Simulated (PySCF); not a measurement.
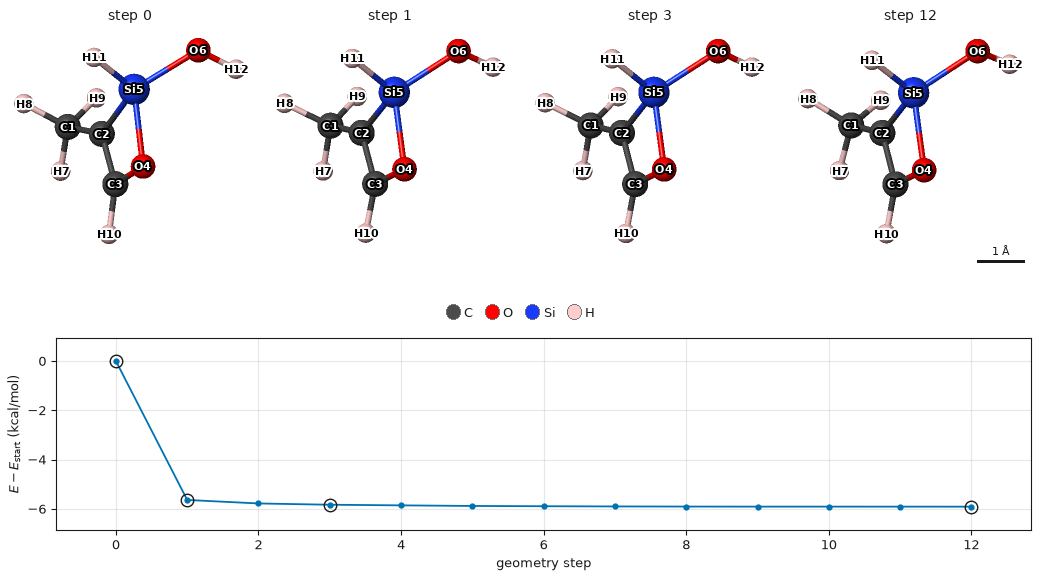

Frames of a relaxation of C3H6O2Si, marked on the history of the run. Style: ball-and-stick. Shown from a free direction.

The start comes from GFN2-xTB. Its atoms were then displaced at random by about 0.01 Å.

Level of theory: PBE0-D3(BJ)/def2-SVP geometry optimisation, gas phase (PySCF 2.14.0, density-fitted response routines). 

**Describe the path.**

The largest move after the best rigid fit is that of H12, 0.33 Å. By element the largest moves are H 0.33 Å, O 0.13 Å, C 0.08 Å, Si 0.08 Å. Some distances before and after: C2–Si5 1.900 → 1.849 Å, Si5–H11 1.429 → 1.480 Å, C3–O4 1.344 → 1.377 Å, Si5–O6 1.622 → 1.648 Å. Among the angles between lasting bonds that change: C3–O4–Si5 92.7° → 86.7°, C2–Si5–O4 73.5° → 78.1°, Si5–O6–H12 120.5° → 116.7°. Among other motions, torsion angles change about Si5–O6 by about 25°. After 12 geometry steps the energy has fallen by 5.91 kcal/mol. From step 0 to 1: H12 moves most (0.21 Å), energy −5.64 kcal/mol. From step 1 to 3: H12 moves most (0.04 Å), energy −0.19 kcal/mol. From step 3 to 12: H8 moves most (0.11 Å), energy −0.08 kcal/mol.

Run time: the PBE0-D3(BJ)/def2-SVP geometry optimisation behind this (12 atoms in its input) took 60 s (wall time) on one thread of Arm Neoverse V2, with a peak memory of 0.51 GiB. The host was shared with other jobs, which can slow a run.
